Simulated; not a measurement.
A series of calculations on C2H9BOSi

### Relaxation

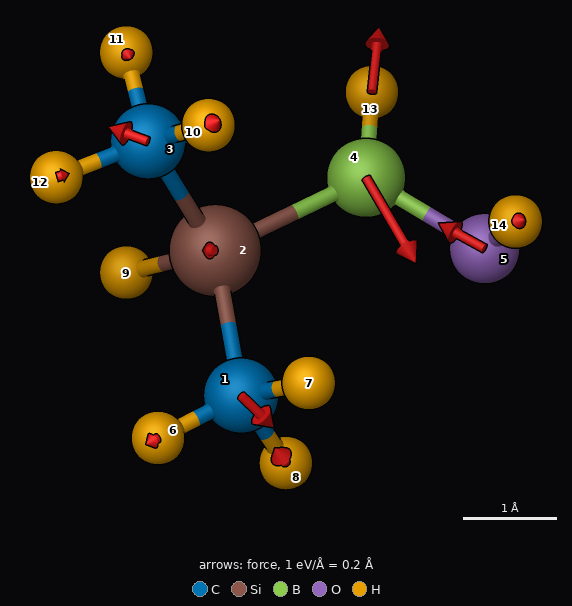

Starting geometry of C2H9BOSi with the computed forces as red arrows. A ball-and-stick model, seen from a free direction.

The run was meant to prepare an end point of a later path (torsion) calculation, from a guessed geometry; whether the relaxed structure still is that end point isn't judged here.

Theory: RKS PBE-D4/6-31G* in the program. Set-up: no spin polarisation; force threshold 0.015 eV/Å; at most 40 steps.

What follows when this structure is relaxed?

It isn't relaxed: the largest force vector, on B4, is 5.91 eV/Å. The final displacements have little in common with the starting forces (cosine between the two patterns 0.08). H14 moves most after the best rigid fit: 1.08 Å. By element the largest moves are H 1.08 Å, O 0.26 Å, B 0.20 Å, C 0.17 Å, Si 0.09 Å. Some distances before and after: B4–O5 1.521 → 1.369 Å, B4–H13 1.078 → 1.211 Å, C1–Si2 1.825 → 1.910 Å, Si2–B4 1.959 → 2.040 Å. Bond angles that change, for instance: Si2–B4–O5 116.4° → 121.8°, Si2–C1–H8 106.9° → 111.9°, B4–O5–H14 106.6° → 111.4°. Among other motions, groups turn about B4–O5 by about 90°. After 16 accepted moves (17 points after the start) the energy has fallen by 153.8 kJ/mol. The largest force component goes from 5.9 to 0.011 eV/Å. The line search rejected the trial step at point 9 of the run, counted from 0. The forces were under the threshold at step 14 (counted from 0), but the run went on from there. The run took 45 s on 2 threads of Arm Neoverse V1 (shared host), peak memory 0.15 GiB.

### Relaxation

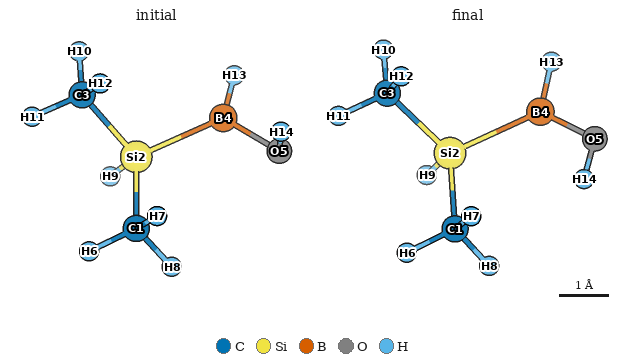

The structure of C2H9BOSi before (left) and after (right) a relaxation, at one scale.

A ball-and-stick model, seen at a tilt.

The run was meant to prepare an end point of a later path (torsion) calculation, from a guessed geometry; whether the relaxed structure still is that end point isn't judged here.

Method: RKS PBE-D4/6-31G*.

Input file:
```yaml
crystal:
  periodic: [false, false, false]
  atoms:
    - { symbol: C, position_ang: [-1.4309, 0.0133, 0.9118] }
    - { symbol: Si, position_ang: [0.3282, 0.2563, 0.4928] }
    - { symbol: C, position_ang: [1.0914, -1.4224, 0.327] }
    - { symbol: B, position_ang: [0.5995, 1.2281, -1.1868] }
    - { symbol: O, position_ang: [-0.6558, 1.6523, -1.9329] }
    - { symbol: H, position_ang: [-1.5838, -0.4749, 1.8569] }
    - { symbol: H, position_ang: [-1.9523, -0.5105, 0.0944] }
    - { symbol: H, position_ang: [-1.9122, 1.0751, 0.9866] }
    - { symbol: H, position_ang: [0.9968, 1.0319, 1.6096] }
    - { symbol: H, position_ang: [2.13058, -1.36428, 0.09218] }
    - { symbol: H, position_ang: [0.93657, -1.99044, 1.28494] }
    - { symbol: H, position_ang: [0.53451, -2.01553, -0.45581] }
    - { symbol: H, position_ang: [1.5543, 1.4693, -1.626] }
    - { symbol: H, position_ang: [-0.9023, 0.9149, -2.4988] }
basis:
  gaussian: { orbitals: "6-31G*" }
hamiltonian:
  xc: pbe
  dispersion: d4
relax:
  f_tol: 0.015
  max_steps: 40
output:
  orbitals: {}
```

Launched with:
```bash
dft run input.yaml --threads 2 --pin off --max-ram 3072MiB --backend cpu --events-out ev --progress --plain --runs-dir out
```

### Summarise the run.

The energy falls by 36.6 kcal/mol in 16 accepted moves (17 points after the start). Largest force component: 5.9 eV/Å at the start, 0.014 eV/Å at the end. The line search rejected the trial step at point 11 of the run, counted from 0. The forces were under the threshold at step 12 (counted from 0), but the run went on from there. The atom that moves furthest after the best rigid fit is H14 (1.08 Å). Largest moves by element: H 1.08 Å, O 0.27 Å, B 0.20 Å, C 0.16 Å, Si 0.10 Å. Near-neighbour distances that change, for instance: B4–O5 1.521 → 1.369 Å, B4–H13 1.078 → 1.211 Å, C1–Si2 1.825 → 1.910 Å, Si2–B4 1.959 → 2.041 Å. Bond angles that change, for instance: Si2–B4–O5 116.4° → 121.8°, Si2–C1–H8 106.9° → 111.9°, B4–O5–H14 106.6° → 111.4°. Among other motions, groups turn about B4–O5 by about 90°.

### Path

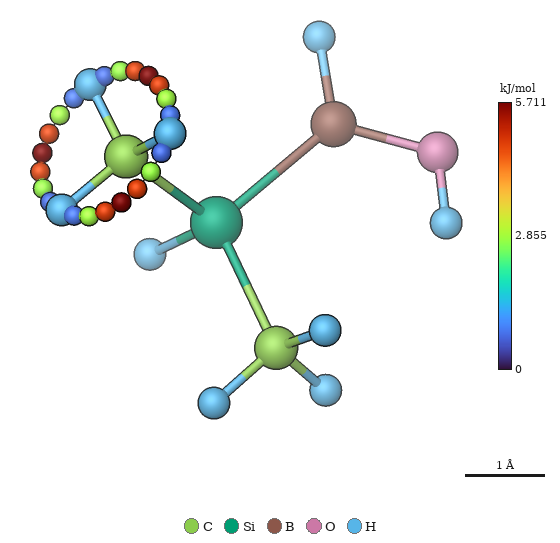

NEB run on C$_{2}$H$_{9}$BOSi. Images are numbered from 0 (start) to 8 (end). The start is drawn whole; smaller spheres mark the moving atoms (H) in the later images, joined by lines and coloured by the energy of the image relative to the start. The picture is a ball-and-stick view, seen from a free direction.

Computed with RKS PBE-D4/6-31G* in the program. Settings: 7 movable images; climbing image; force threshold 0.03 eV/Å; iteration limit 60; starting path through a guess of the saddle point.

**Describe the path and its energy.**

The motion is a rotation about the C–Si bond by about 120°. No bond forms or breaks between the ends. The two ends have the same energy, and the highest point, image 4, lies 5.71 kJ/mol above the start. The band converged in 21 iterations. The largest component of the band force went from 28 to 0.01 eV/Å. The climbing image converged on the top of the path. Its vibrational analysis gives one imaginary mode (153i cm⁻¹), as a transition state must have.

The run took 5.4 min on 2 threads of Arm Neoverse V1 (shared host), peak memory 0.14 GiB.
